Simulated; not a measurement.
# Single-point calculation of CH$_{7}$BSSi

The run: single-point calculation of CH$_{7}$BSSi. Method and program: RKS B3LYP5/ANO-RCC-VTZP.

The geometry comes from this level: PBE0-D4/def2-TZVP.

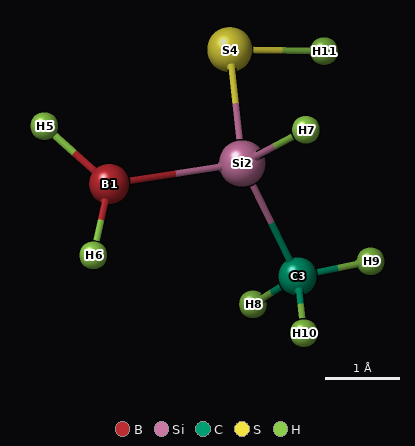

**Figure 1.** The input geometry (ball-and-stick view, seen at a tilt; atoms are numbered from 1 in the order of the input). Bond lengths as drawn: B–H 1.20 Å, B–Si 2.01 Å, C–H 1.09 Å, C–Si 1.87 Å, H–S 1.34 Å, H–Si 1.50 Å and S–Si 2.15 Å.

**Input file**
```yaml
crystal:
  periodic: [true, true, true]
  atoms:
    - {symbol: B, position_ang: [-0.621743, 1.868014, -0.334062]}
    - {symbol: Si, position_ang: [0.104290, 0.001795, -0.484275]}
    - {symbol: C, position_ang: [0.678997, -0.728138, 1.142777]}
    - {symbol: S, position_ang: [-1.420817, -1.213530, -1.387359]}
    - {symbol: H, position_ang: [-1.582559, 2.239060, -0.940611]}
    - {symbol: H, position_ang: [-0.062415, 2.669499, 0.357848]}
    - {symbol: H, position_ang: [1.284150, 0.094375, -1.401052]}
    - {symbol: H, position_ang: [-0.148572, -0.802337, 1.850996]}
    - {symbol: H, position_ang: [1.090608, -1.729147, 0.994966]}
    - {symbol: H, position_ang: [1.458466, -0.099721, 1.582038]}
    - {symbol: H, position_ang: [-0.715005, -2.357069, -1.360567]}
basis:
  gaussian: {orbitals: ANO-RCC-VTZP}
hamiltonian: {xc: {name: B3LYP5}}
accuracy: high
scf: {lower_state_search: full}
output: {forces: true}
```

Hardware: 2 threads of Arm Neoverse N1, 23 GiB of memory available, shared host.

Launch command:
```bash
dft run in.yaml --threads 2 --pin off --events-out ev --progress --plain --max-ram 4352MiB
```

**Log**
```
Error: YAML parse error: error: line 2 column 3: crystal: missing field `lattice` (a structure is typed as `lattice` and `atoms`, a molecule's as `atoms` in Å alone, or read from a run's directory, `checkpoint`)
 --> <input>:2:3
  |
1 | crystal:
2 |   periodic: [true, true, true]
  |   ^ crystal: missing field `lattice` (a structure is typed as `lattice` and `atoms`, a molecule's as `atoms` in Å alone, or read from a run's directory, `checkpoint`)
3 |   atoms:
4 |     - {symbol: B, position_ang: [-0.621743, 1.868014, -0.334062]}
  |
```

**What the run reported**

| quantity | value |
| --- | --- |
| outcome | refused by the program |

**What went wrong**

This input holds a deliberate fault: periodic. The program refused the input: “YAML parse error: error: line 2 column 3: crystal: missing field `lattice` (a structure is typed as `lattice` and `atoms`, a molecule's as `atoms` in Å alone, or read from a run's directory, `checkpoint`) --> <input>:2:3 | 1 | crystal: 2 | periodic: [true, true, true] | ^ crystal: missing field `lattice` (a structure …”

Time and hardware: the run behind this (11 atoms in its input) lasted 0.05 s of wall time on 2 threads of Arm Neoverse N1. The machine was shared, so the time is rough. The program was a development build.
